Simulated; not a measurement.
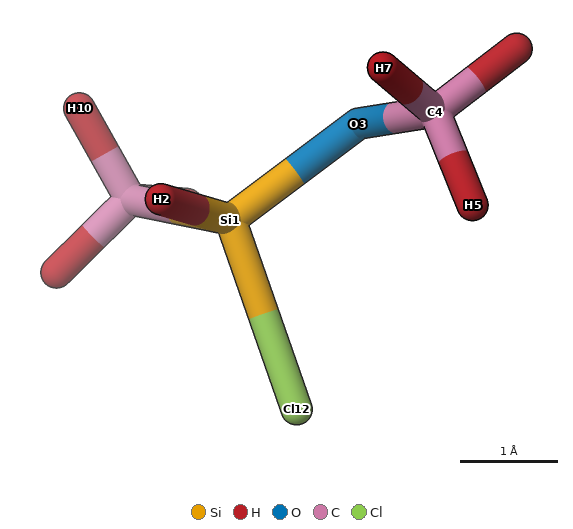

**Figure 1.** The starting structure (stick view, seen at a tilt; atoms are numbered from 1 in the order of the input).

**C$_{2}$H$_{7}$ClOSi: molecular dynamics (part 1 of 3)**

System: C$_{2}$H$_{7}$ClOSi.
Method: RHF/STO-3G.

It belongs to a series of runs on one base structure; here: dynamics from the last frame of an earlier run. Figures and captions count atoms from 1; the log counts them from 0 in places.

**Output**
```
Engine: dft, aarch64-unknown-linux-gnu
Functional definition: HF
  exchange = exact_x
  correlation = 0
559 factors; integrals over basis functions are off by at most 1.3e-5 eV
mean field evaluation 1: about -24297.6791 eV, gradient 2.5e1 eV
mean field evaluation 2: about -24297.8157 eV, gradient 2.5e1 eV
mean field evaluation 4: about -24300.2550 eV, gradient 1.6e0 eV
mean field evaluation 8: about -24300.2668 eV, gradient 7.8e-4 eV
mean field -24300.26678685 eV, -893.0183331044 hartree, gradient 9.8e-6 eV, S^2 0.000000; 0 other end points of the search recorded, 0 dependent functions left out
the calculation of the forces begins
reference -24300.26678685 eV, -893.0183331044 hartree; 29, 29 occupied and 11, 11 virtual orbitals, 559 factors
md step     0: t =     0.00 fs  T =   100.0 K  F+E_penalty+E_count = -24300.26678685 eV  E_kin = 0.129260 eV  conserved = -24300.13752685 eV  (25 SCF iters)
these checks for a lower state are left out or cut short: starts, cluster_reference, orbital_swaps, neighbouring_geometries, increment
559 factors; integrals over basis functions are off by at most 1.3e-5 eV
mean field evaluation 16: about -24300.2646 eV, gradient 2.9e-4 eV
mean field -24300.26464459 eV, -893.0182543778 hartree, gradient 2.2e-5 eV, S^2 0.000000; 0 other end points of the search recorded, 0 dependent functions left out
the calculation of the forces begins
reference -24300.26464459 eV, -893.0182543778 hartree; 29, 29 occupied and 11, 11 virtual orbitals, 559 factors
md step     1: t =     0.50 fs  T =    98.3 K  F+E_penalty+E_count = -24300.26464459 eV  E_kin = 0.127115 eV  conserved = -24300.13752964 eV  (25 SCF iters)
[... from here on the SCF iterations and repeated set-up lines of each step are left out, up to the last step ...]
md step     2: t =     1.00 fs  T =    92.3 K  F+E_penalty+E_count = -24300.25675026 eV  E_kin = 0.119351 eV  conserved = -24300.13739970 eV  (25 SCF iters)
md step     3: t =     1.50 fs  T =    83.6 K  F+E_penalty+E_count = -24300.24518051 eV  E_kin = 0.108011 eV  conserved = -24300.13716913 eV  (25 SCF iters)
md step     4: t =     2.00 fs  T =    74.7 K  F+E_penalty+E_count = -24300.23354755 eV  E_kin = 0.096622 eV  conserved = -24300.13692572 eV  (25 SCF iters)
md step     5: t =     2.50 fs  T =    68.7 K  F+E_penalty+E_count = -24300.22561169 eV  E_kin = 0.088828 eV  conserved = -24300.13678347 eV  (25 SCF iters)
md step     6: t =     3.00 fs  T =    67.1 K  F+E_penalty+E_count = -24300.22353653 eV  E_kin = 0.086717 eV  conserved = -24300.13681921 eV  (25 SCF iters)
md step     7: t =     3.50 fs  T =    69.4 K  F+E_penalty+E_count = -24300.22674218 eV  E_kin = 0.089725 eV  conserved = -24300.13701755 eV  (25 SCF iters)
md step     8: t =     4.00 fs  T =    73.4 K  F+E_penalty+E_count = -24300.23216546 eV  E_kin = 0.094895 eV  conserved = -24300.13727011 eV  (25 SCF iters)
md step     9: t =     4.50 fs  T =    76.2 K  F+E_penalty+E_count = -24300.23592039 eV  E_kin = 0.098484 eV  conserved = -24300.13743661 eV  (25 SCF iters)
md step    10: t =     5.00 fs  T =    75.8 K  F+E_penalty+E_count = -24300.23543609 eV  E_kin = 0.098008 eV  conserved = -24300.13742781 eV  (25 SCF iters)
md step    11: t =     5.50 fs  T =    72.4 K  F+E_penalty+E_count = -24300.23081916 eV  E_kin = 0.093562 eV  conserved = -24300.13725703 eV  (25 SCF iters)
md step    12: t =     6.00 fs  T =    67.8 K  F+E_penalty+E_count = -24300.22466110 eV  E_kin = 0.087632 eV  conserved = -24300.13702864 eV  (25 SCF iters)
md step    13: t =     6.50 fs  T =    64.7 K  F+E_penalty+E_count = -24300.22045832 eV  E_kin = 0.083586 eV  conserved = -24300.13687259 eV  (25 SCF iters)
md step    14: t =     7.00 fs  T =    64.8 K  F+E_penalty+E_count = -24300.22063278 eV  E_kin = 0.083766 eV  conserved = -24300.13686713 eV  (25 SCF iters)
md step    15: t =     7.50 fs  T =    68.3 K  F+E_penalty+E_count = -24300.22531730 eV  E_kin = 0.088316 eV  conserved = -24300.13700124 eV  (25 SCF iters)
md step    16: t =     8.00 fs  T =    73.7 K  F+E_penalty+E_count = -24300.23248129 eV  E_kin = 0.095283 eV  conserved = -24300.13719807 eV  (25 SCF iters)
md step    17: t =     8.50 fs  T =    78.7 K  F+E_penalty+E_count = -24300.23907676 eV  E_kin = 0.101706 eV  conserved = -24300.13737070 eV  (25 SCF iters)
md step    18: t =     9.00 fs  T =    81.2 K  F+E_penalty+E_count = -24300.24239214 eV  E_kin = 0.104932 eV  conserved = -24300.13746038 eV  (25 SCF iters)
md step    19: t =     9.50 fs  T =    80.1 K  F+E_penalty+E_count = -24300.24100425 eV  E_kin = 0.103561 eV  conserved = -24300.13744354 eV  (43 SCF iters)
md step    20: t =    10.00 fs  T =    75.7 K  F+E_penalty+E_count = -24300.23518823 eV  E_kin = 0.097865 eV  conserved = -24300.13732323 eV  (25 SCF iters)
md step    21: t =    10.50 fs  T =    69.4 K  F+E_penalty+E_count = -24300.22686341 eV  E_kin = 0.089731 eV  conserved = -24300.13713212 eV  (25 SCF iters)
md step    22: t =    11.00 fs  T =    63.5 K  F+E_penalty+E_count = -24300.21903784 eV  E_kin = 0.082098 eV  conserved = -24300.13693950 eV  (25 SCF iters)
md step    23: t =    11.50 fs  T =    60.2 K  F+E_penalty+E_count = -24300.21469617 eV  E_kin = 0.077861 eV  conserved = -24300.13683519 eV  (25 SCF iters)
md step    24: t =    12.00 fs  T =    60.8 K  F+E_penalty+E_count = -24300.21541912 eV  E_kin = 0.078537 eV  conserved = -24300.13688176 eV  (25 SCF iters)
md step    25: t =    12.50 fs  T =    64.5 K  F+E_penalty+E_count = -24300.22045779 eV  E_kin = 0.083392 eV  conserved = -24300.13706551 eV  (25 SCF iters)
md step    26: t =    13.00 fs  T =    69.4 K  F+E_penalty+E_count = -24300.22697254 eV  E_kin = 0.089681 eV  conserved = -24300.13729167 eV  (25 SCF iters)
md step    27: t =    13.50 fs  T =    72.8 K  F+E_penalty+E_count = -24300.23149090 eV  E_kin = 0.094056 eV  conserved = -24300.13743526 eV  (25 SCF iters)
md step    28: t =    14.00 fs  T =    73.0 K  F+E_penalty+E_count = -24300.23180525 eV  E_kin = 0.094388 eV  conserved = -24300.13741729 eV  (25 SCF iters)
md step    29: t =    14.50 fs  T =    70.3 K  F+E_penalty+E_count = -24300.22817274 eV  E_kin = 0.090920 eV  conserved = -24300.13725272 eV  (25 SCF iters)
md step    30: t =    15.00 fs  T =    66.6 K  F+E_penalty+E_count = -24300.22309156 eV  E_kin = 0.086051 eV  conserved = -24300.13704049 eV  (25 SCF iters)
md step    31: t =    15.50 fs  T =    64.1 K  F+E_penalty+E_count = -24300.21980218 eV  E_kin = 0.082900 eV  conserved = -24300.13690244 eV  (25 SCF iters)
md step    32: t =    16.00 fs  T =    64.6 K  F+E_penalty+E_count = -24300.22043486 eV  E_kin = 0.083524 eV  conserved = -24300.13691050 eV  (25 SCF iters)
md step    33: t =    16.50 fs  T =    68.0 K  F+E_penalty+E_count = -24300.22490263 eV  E_kin = 0.087853 eV  conserved = -24300.13704975 eV  (25 SCF iters)
md step    34: t =    17.00 fs  T =    72.6 K  F+E_penalty+E_count = -24300.23109868 eV  E_kin = 0.093858 eV  conserved = -24300.13724023 eV  (25 SCF iters)
md step    35: t =    17.50 fs  T =    76.4 K  F+E_penalty+E_count = -24300.23609201 eV  E_kin = 0.098698 eV  conserved = -24300.13739358 eV  (25 SCF iters)
md step    36: t =    18.00 fs  T =    77.4 K  F+E_penalty+E_count = -24300.23749316 eV  E_kin = 0.100037 eV  conserved = -24300.13745605 eV  (25 SCF iters)
md step    37: t =    18.50 fs  T =    75.0 K  F+E_penalty+E_count = -24300.23432570 eV  E_kin = 0.096911 eV  conserved = -24300.13741507 eV  (25 SCF iters)
md step    38: t =    19.00 fs  T =    69.6 K  F+E_penalty+E_count = -24300.22726134 eV  E_kin = 0.089976 eV  conserved = -24300.13728514 eV  (25 SCF iters)
md step    39: t =    19.50 fs  T =    62.9 K  F+E_penalty+E_count = -24300.21839189 eV  E_kin = 0.081291 eV  conserved = -24300.13710120 eV  (25 SCF iters)
md step    40: t =    20.00 fs  T =    57.0 K  F+E_penalty+E_count = -24300.21063716 eV  E_kin = 0.073714 eV  conserved = -24300.13692358 eV  (25 SCF iters)
md step    41: t =    20.50 fs  T =    54.1 K  F+E_penalty+E_count = -24300.20676300 eV  E_kin = 0.069933 eV  conserved = -24300.13683004 eV  (25 SCF iters)
md step    42: t =    21.00 fs  T =    55.2 K  F+E_penalty+E_count = -24300.20818125 eV  E_kin = 0.071304 eV  conserved = -24300.13687755 eV  (25 SCF iters)
md step    43: t =    21.50 fs  T =    59.6 K  F+E_penalty+E_count = -24300.21411218 eV  E_kin = 0.077056 eV  conserved = -24300.13705597 eV  (25 SCF iters)
md step    44: t =    22.00 fs  T =    65.4 K  F+E_penalty+E_count = -24300.22178128 eV  E_kin = 0.084504 eV  conserved = -24300.13727691 eV  (25 SCF iters)
md step    45: t =    22.50 fs  T =    69.9 K  F+E_penalty+E_count = -24300.22778183 eV  E_kin = 0.090361 eV  conserved = -24300.13742034 eV  (25 SCF iters)
md step    46: t =    23.00 fs  T =    71.6 K  F+E_penalty+E_count = -24300.22989622 eV  E_kin = 0.092487 eV  conserved = -24300.13740926 eV  (25 SCF iters)
md step    47: t =    23.50 fs  T =    70.4 K  F+E_penalty+E_count = -24300.22825938 eV  E_kin = 0.091001 eV  conserved = -24300.13725884 eV  (25 SCF iters)
md step    48: t =    24.00 fs  T =    68.1 K  F+E_penalty+E_count = -24300.22513065 eV  E_kin = 0.088065 eV  conserved = -24300.13706573 eV  (25 SCF iters)
md step    49: t =    24.50 fs  T =    66.9 K  F+E_penalty+E_count = -24300.22343398 eV  E_kin = 0.086488 eV  conserved = -24300.13694578 eV  (25 SCF iters)
md step    50: t =    25.00 fs  T =    68.1 K  F+E_penalty+E_count = -24300.22500074 eV  E_kin = 0.088038 eV  conserved = -24300.13696247 eV  (25 SCF iters)
md step    51: t =    25.50 fs  T =    71.6 K  F+E_penalty+E_count = -24300.22959109 eV  E_kin = 0.092497 eV  conserved = -24300.13709444 eV  (25 SCF iters)
md step    52: t =    26.00 fs  T =    75.8 K  F+E_penalty+E_count = -24300.23518927 eV  E_kin = 0.097928 eV  conserved = -24300.13726140 eV  (25 SCF iters)
md step    53: t =    26.50 fs  T =    78.8 K  F+E_penalty+E_count = -24300.23919977 eV  E_kin = 0.101816 eV  conserved = -24300.13738353 eV  (25 SCF iters)
md step    54: t =    27.00 fs  T =    79.1 K  F+E_penalty+E_count = -24300.23967897 eV  E_kin = 0.102256 eV  conserved = -24300.13742308 eV  (40 SCF iters)
md step    55: t =    27.50 fs  T =    76.3 K  F+E_penalty+E_count = -24300.23596350 eV  E_kin = 0.098580 eV  conserved = -24300.13738388 eV  (25 SCF iters)
md step    56: t =    28.00 fs  T =    70.7 K  F+E_penalty+E_count = -24300.22866617 eV  E_kin = 0.091381 eV  conserved = -24300.13728515 eV  (25 SCF iters)
md step    57: t =    28.50 fs  T =    63.6 K  F+E_penalty+E_count = -24300.21938918 eV  E_kin = 0.082242 eV  conserved = -24300.13714682 eV  (25 SCF iters)
md step    58: t =    29.00 fs  T =    56.8 K  F+E_penalty+E_count = -24300.21036865 eV  E_kin = 0.073369 eV  conserved = -24300.13699948 eV  (25 SCF iters)
md step    59: t =    29.50 fs  T =    51.9 K  F+E_penalty+E_count = -24300.20393991 eV  E_kin = 0.067045 eV  conserved = -24300.13689529 eV  (25 SCF iters)
md step    60: t =    30.00 fs  T =    50.2 K  F+E_penalty+E_count = -24300.20171336 eV  E_kin = 0.064824 eV  conserved = -24300.13688905 eV  (25 SCF iters)
md step    61: t =    30.50 fs  T =    51.7 K  F+E_penalty+E_count = -24300.20376420 eV  E_kin = 0.066770 eV  conserved = -24300.13699422 eV  (25 SCF iters)
md step    62: t =    31.00 fs  T =    55.2 K  F+E_penalty+E_count = -24300.20846851 eV  E_kin = 0.071312 eV  conserved = -24300.13715692 eV  (25 SCF iters)
md step    63: t =    31.50 fs  T =    58.8 K  F+E_penalty+E_count = -24300.21333835 eV  E_kin = 0.076056 eV  conserved = -24300.13728263 eV  (25 SCF iters)
md step    64: t =    32.00 fs  T =    61.2 K  F+E_penalty+E_count = -24300.21644706 eV  E_kin = 0.079148 eV  conserved = -24300.13729948 eV  (25 SCF iters)
md step    65: t =    32.50 fs  T =    62.1 K  F+E_penalty+E_count = -24300.21750582 eV  E_kin = 0.080298 eV  conserved = -24300.13720808 eV  (25 SCF iters)
md step    66: t =    33.00 fs  T =    62.5 K  F+E_penalty+E_count = -24300.21785885 eV  E_kin = 0.080780 eV  conserved = -24300.13707903 eV  (25 SCF iters)
md step    67: t =    33.50 fs  T =    63.8 K  F+E_penalty+E_count = -24300.21943109 eV  E_kin = 0.082428 eV  conserved = -24300.13700264 eV  (25 SCF iters)
md step    68: t =    34.00 fs  T =    66.8 K  F+E_penalty+E_count = -24300.22337317 eV  E_kin = 0.086344 eV  conserved = -24300.13702893 eV  (25 SCF iters)
md step    69: t =    34.50 fs  T =    71.3 K  F+E_penalty+E_count = -24300.22930049 eV  E_kin = 0.092161 eV  conserved = -24300.13713955 eV  (25 SCF iters)
md step    70: t =    35.00 fs  T =    76.0 K  F+E_penalty+E_count = -24300.23554699 eV  E_kin = 0.098276 eV  conserved = -24300.13727063 eV  (25 SCF iters)
md step    71: t =    35.50 fs  T =    79.5 K  F+E_penalty+E_count = -24300.24011251 eV  E_kin = 0.102751 eV  conserved = -24300.13736186 eV  (25 SCF iters)
md step    72: t =    36.00 fs  T =    80.6 K  F+E_penalty+E_count = -24300.24157445 eV  E_kin = 0.104182 eV  conserved = -24300.13739274 eV  (25 SCF iters)
md step    73: t =    36.50 fs  T =    79.0 K  F+E_penalty+E_count = -24300.23943815 eV  E_kin = 0.102063 eV  conserved = -24300.13737552 eV  (25 SCF iters)
md step    74: t =    37.00 fs  T =    74.8 K  F+E_penalty+E_count = -24300.23399375 eV  E_kin = 0.096668 eV  conserved = -24300.13732548 eV  (25 SCF iters)
md step    75: t =    37.50 fs  T =    68.7 K  F+E_penalty+E_count = -24300.22609936 eV  E_kin = 0.088856 eV  conserved = -24300.13724301 eV  (25 SCF iters)
md step    76: t =    38.00 fs  T =    61.9 K  F+E_penalty+E_count = -24300.21712893 eV  E_kin = 0.079998 eV  conserved = -24300.13713127 eV  (25 SCF iters)
md step    77: t =    38.50 fs  T =    55.6 K  F+E_penalty+E_count = -24300.20886279 eV  E_kin = 0.071841 eV  conserved = -24300.13702148 eV  (25 SCF iters)
md step    78: t =    39.00 fs  T =    51.1 K  F+E_penalty+E_count = -24300.20298614 eV  E_kin = 0.066019 eV  conserved = -24300.13696737 eV  (25 SCF iters)
md step    79: t =    39.50 fs  T =    49.0 K  F+E_penalty+E_count = -24300.20029599 eV  E_kin = 0.063293 eV  conserved = -24300.13700320 eV  (25 SCF iters)
md step    80: t =    40.00 fs  T =    48.8 K  F+E_penalty+E_count = -24300.20022629 eV  E_kin = 0.063122 eV  conserved = -24300.13710472 eV  (25 SCF iters)
md step    81: t =    40.50 fs  T =    49.5 K  F+E_penalty+E_count = -24300.20123089 eV  E_kin = 0.064031 eV  conserved = -24300.13719967 eV  (25 SCF iters)
md step    82: t =    41.00 fs  T =    50.0 K  F+E_penalty+E_count = -24300.20185909 eV  E_kin = 0.064636 eV  conserved = -24300.13722284 eV  (25 SCF iters)
md step    83: t =    41.50 fs  T =    49.9 K  F+E_penalty+E_count = -24300.20172271 eV  E_kin = 0.064557 eV  conserved = -24300.13716618 eV  (25 SCF iters)
md step    84: t =    42.00 fs  T =    49.9 K  F+E_penalty+E_count = -24300.20162338 eV  E_kin = 0.064542 eV  conserved = -24300.13708127 eV  (25 SCF iters)
md step    85: t =    42.50 fs  T =    50.9 K  F+E_penalty+E_count = -24300.20279767 eV  E_kin = 0.065762 eV  conserved = -24300.13703586 eV  (25 SCF iters)
md step    86: t =    43.00 fs  T =    53.3 K  F+E_penalty+E_count = -24300.20591571 eV  E_kin = 0.068854 eV  conserved = -24300.13706188 eV  (43 SCF iters)
md step    87: t =    43.50 fs  T =    56.8 K  F+E_penalty+E_count = -24300.21059874 eV  E_kin = 0.073463 eV  conserved = -24300.13713617 eV  (25 SCF iters)
md step    88: t =    44.00 fs  T =    60.8 K  F+E_penalty+E_count = -24300.21574398 eV  E_kin = 0.078537 eV  conserved = -24300.13720699 eV  (25 SCF iters)
md step    89: t =    44.50 fs  T =    64.2 K  F+E_penalty+E_count = -24300.22027334 eV  E_kin = 0.083032 eV  conserved = -24300.13724154 eV  (25 SCF iters)
md step    90: t =    45.00 fs  T =    66.8 K  F+E_penalty+E_count = -24300.22361989 eV  E_kin = 0.086369 eV  conserved = -24300.13725048 eV  (25 SCF iters)
md step    91: t =    45.50 fs  T =    68.3 K  F+E_penalty+E_count = -24300.22559973 eV  E_kin = 0.088334 eV  conserved = -24300.13726584 eV  (25 SCF iters)
md step    92: t =    46.00 fs  T =    68.6 K  F+E_penalty+E_count = -24300.22597501 eV  E_kin = 0.088678 eV  conserved = -24300.13729715 eV  (25 SCF iters)
md step    93: t =    46.50 fs  T =    67.3 K  F+E_penalty+E_count = -24300.22433156 eV  E_kin = 0.087019 eV  conserved = -24300.13731294 eV  (25 SCF iters)
md step    94: t =    47.00 fs  T =    64.4 K  F+E_penalty+E_count = -24300.22052547 eV  E_kin = 0.083254 eV  conserved = -24300.13727157 eV  (25 SCF iters)
md step    95: t =    47.50 fs  T =    60.4 K  F+E_penalty+E_count = -24300.21525871 eV  E_kin = 0.078088 eV  conserved = -24300.13717081 eV  (25 SCF iters)
md step    96: t =    48.00 fs  T =    56.5 K  F+E_penalty+E_count = -24300.21008362 eV  E_kin = 0.073022 eV  conserved = -24300.13706210 eV  (25 SCF iters)
md step    97: t =    48.50 fs  T =    53.9 K  F+E_penalty+E_count = -24300.20664399 eV  E_kin = 0.069634 eV  conserved = -24300.13700985 eV  (25 SCF iters)
```

Time and hardware: the run behind this (12 atoms in its input) needed 2.1 min of wall time on one thread of Arm Neoverse V1, with a peak memory of 0.089 GiB. Launch command: `dft run input.yaml --threads 1 --pin off --max-ram 2048MiB --backend cpu --events-out ev --progress --plain --runs-dir out`. The host was shared, and the program was a development build.
